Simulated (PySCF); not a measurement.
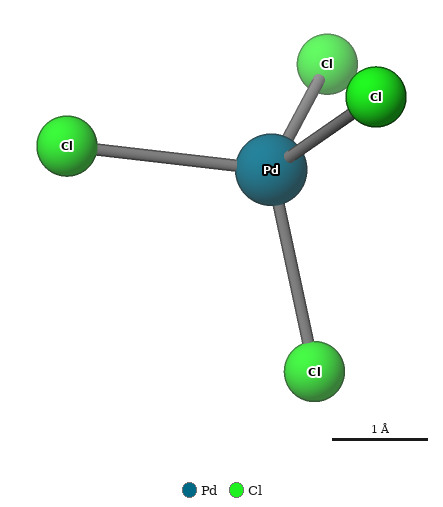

*The input geometry (ball-and-stick view, seen at a tilt). Sticks mark near contacts.*

## Single-point calculation, with input and output: PdCl₄

System: PdCl₄.
Method: RKS-based PBE0, Pd x2c-TZVPall, Cl x2c-TZVPall; spin-free X2C-1e, Gaussian nucleus; density fitting (PySCF 2.14.0).

Input file
```python
from pyscf import gto, scf, dft
mol = gto.M(atom='''
Pd     0.000000     0.000000     0.000000
Cl     1.788200     0.000000     1.264300
Cl    -1.788200     0.000000     1.264300
Cl     0.000000     1.788200    -1.264300
Cl    -0.000000    -1.788200    -1.264300''',
    basis={'Pd': 'x2c-TZVPall', 'Cl': 'x2c-TZVPall'},
    nucmod='G',
    charge=0, spin=0)
mf = dft.RKS(mol, xc='PBE0')
mf.grids.atom_grid = (50, 194)
aux = {'Pd': 'AutoAux', 'Cl': 'AutoAux'}  # AutoAux: made from the orbital basis by basis_set_exchange (get_aux=1)
mf = mf.density_fit(auxbasis=aux).sfx2c1e()
mf.conv_tol = 1e-08
mf.diis_space = 10
mf.max_cycle = 60
mf.init_guess = 'minao'
mf.verbose = 4
mf.kernel()
```

The script is an equivalent of the set-up of the self-consistent field. The run itself was carried out by a driver, which started from the orbitals of the step before it where there was one and computed the further properties.

Machine: 8 threads of Intel Xeon (Sapphire Rapids), 192 GiB of memory available, shared host.

Launch command:
```bash
OMP_NUM_THREADS=8 python axn.py task.json out
```

The program's output
```
init E= -6891.30933305469
cycle= 1 E= -6888.95129476861  delta_E= 2.36  |g|= 3.23  |ddm|= 2.24
  HOMO = -0.382642042217703  LUMO = -0.377673207864892  gap/eV = 0.13521
cycle= 2 E= -6881.14434237821  delta_E= 7.81  |g|= 8.02  |ddm|= 8.15
  HOMO = -0.321559006160033  LUMO = -0.316725360856367  gap/eV = 0.13153
cycle= 3 E= -6889.21149382979  delta_E= -8.07  |g|= 2.85  |ddm|= 6.51
  HOMO = -0.213341223110661  LUMO = -0.204064951143029  gap/eV = 0.25242
cycle= 4 E= -6889.14178064734  delta_E= 0.0697  |g|= 2.32  |ddm|= 2.88
  HOMO = -0.276576902257586  LUMO = -0.252958289016559  gap/eV = 0.64270
cycle= 5 E= -6890.86353728729  delta_E= -1.72  |g|= 0.198  |ddm|= 2.43
  HOMO = -0.286379372199811  LUMO = -0.232220785670302  gap/eV = 1.47373
cycle= 6 E= -6890.86520175515  delta_E= -0.00166  |g|= 0.173  |ddm|= 0.177
  HOMO = -0.290828773231738  LUMO = -0.234849389705002  gap/eV = 1.52328
cycle= 7 E= -6890.87138983637  delta_E= -0.00619  |g|= 0.0408  |ddm|= 0.0999
  HOMO = -0.29128321109769  LUMO = -0.233443203571114  gap/eV = 1.57391
cycle= 8 E= -6890.8717323457  delta_E= -0.000343  |g|= 0.0146  |ddm|= 0.0448
  HOMO = -0.292665986833507  LUMO = -0.234555670438005  gap/eV = 1.58126
cycle= 9 E= -6890.87181700848  delta_E= -8.47e-05  |g|= 0.00577  |ddm|= 0.026
  HOMO = -0.292218316281514  LUMO = -0.234191544884654  gap/eV = 1.57899
cycle= 10 E= -6890.87184115461  delta_E= -2.41e-05  |g|= 0.00318  |ddm|= 0.0167
  HOMO = -0.292184358857987  LUMO = -0.23417700043171  gap/eV = 1.57846
cycle= 11 E= -6890.87186081669  delta_E= -1.97e-05  |g|= 0.00285  |ddm|= 0.018
  HOMO = -0.292191985661095  LUMO = -0.234128335429543  gap/eV = 1.57999
cycle= 12 E= -6890.87188246359  delta_E= -2.16e-05  |g|= 0.00279  |ddm|= 0.0199
  HOMO = -0.292205293587104  LUMO = -0.234104608772047  gap/eV = 1.58100
cycle= 13 E= -6890.87189652727  delta_E= -1.41e-05  |g|= 0.00266  |ddm|= 0.0131
  HOMO = -0.292360227216366  LUMO = -0.233902554604796  gap/eV = 1.59071
cycle= 14 E= -6890.87198092354  delta_E= -8.44e-05  |g|= 0.00189  |ddm|= 0.0846
  HOMO = -0.292549593763503  LUMO = -0.233736379981358  gap/eV = 1.60039
cycle= 15 E= -6890.8720491003  delta_E= -6.82e-05  |g|= 0.00185  |ddm|= 0.081
  HOMO = -0.292624996352992  LUMO = -0.233645378350137  gap/eV = 1.60492
cycle= 16 E= -6890.87208562741  delta_E= -3.65e-05  |g|= 0.00161  |ddm|= 0.0502
  HOMO = -0.29247485059056  LUMO = -0.23377608972901  gap/eV = 1.59727
cycle= 17 E= -6890.87209869639  delta_E= -1.31e-05  |g|= 0.00138  |ddm|= 0.0192
  HOMO = -0.292850898467681  LUMO = -0.233666010671039  gap/eV = 1.61050
cycle= 18 E= -6890.87217412142  delta_E= -7.54e-05  |g|= 0.00189  |ddm|= 0.16
  HOMO = -0.292154734328745  LUMO = -0.234106334037994  gap/eV = 1.57958
cycle= 19 E= -6890.87216852188  delta_E= 5.6e-06  |g|= 0.00147  |ddm|= 0.02
  HOMO = -0.293217486850946  LUMO = -0.233643904476294  gap/eV = 1.62108
cycle= 20 E= -6890.8721940723  delta_E= -2.56e-05  |g|= 0.00287  |ddm|= 0.132
  HOMO = -0.292829515080633  LUMO = -0.23369313471332  gap/eV = 1.60918
cycle= 21 E= -6890.8721950601  delta_E= -9.88e-07  |g|= 0.00152  |ddm|= 0.00494
  HOMO = -0.292871628580479  LUMO = -0.233679177895461  gap/eV = 1.61071
cycle= 22 E= -6890.87219600739  delta_E= -9.47e-07  |g|= 0.00173  |ddm|= 0.0269
  HOMO = -0.292746421000533  LUMO = -0.233706555679772  gap/eV = 1.60656
cycle= 23 E= -6890.87219633066  delta_E= -3.23e-07  |g|= 0.00114  |ddm|= 0.00179
  HOMO = -0.292624920548668  LUMO = -0.233725879240695  gap/eV = 1.60272
cycle= 24 E= -6890.87219639807  delta_E= -6.74e-08  |g|= 0.000666  |ddm|= 0.00537
  HOMO = -0.292374203618575  LUMO = -0.233842801072359  gap/eV = 1.59272
cycle= 25 E= -6890.87219659054  delta_E= -1.92e-07  |g|= 0.000317  |ddm|= 0.00615
  HOMO = -0.292481854834177  LUMO = -0.233743402888061  gap/eV = 1.59835
cycle= 26 E= -6890.87219663089  delta_E= -4.04e-08  |g|= 0.000154  |ddm|= 0.0101
  HOMO = -0.29243614726286  LUMO = -0.233770312616025  gap/eV = 1.59638
cycle= 27 E= -6890.87219665507  delta_E= -2.42e-08  |g|= 4.1e-05  |ddm|= 0.00475
  HOMO = -0.292443914949637  LUMO = -0.233761904641614  gap/eV = 1.59682
cycle= 28 E= -6890.87219665565  delta_E= -5.8e-10  |g|= 1e-05  |ddm|= 0.000182
  HOMO = -0.292444992352909  LUMO = -0.233758652120509  gap/eV = 1.59694
```

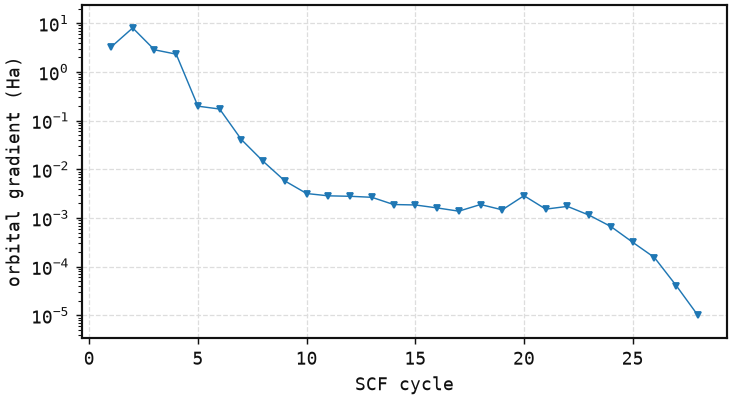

*Convergence of the self-consistent field: orbital gradient against the SCF cycle.*

The residual lingers near 2 × 10⁻³ from about step 10 to 23 before it falls again.

```
Extra cycle  E= -6890.87219665557  delta_E= 8.55e-11  |g|= 2.91e-05  |ddm|= 2.93e-05
converged SCF energy = -6890.87219665557
```

Key numbers

| quantity | value |
| --- | --- |
| outcome | converged |
| SCF energy | −6890.872197 hartree |
| wall time | 60 s (CPU time 6.3 min) |
| peak memory | 1.1 GiB |
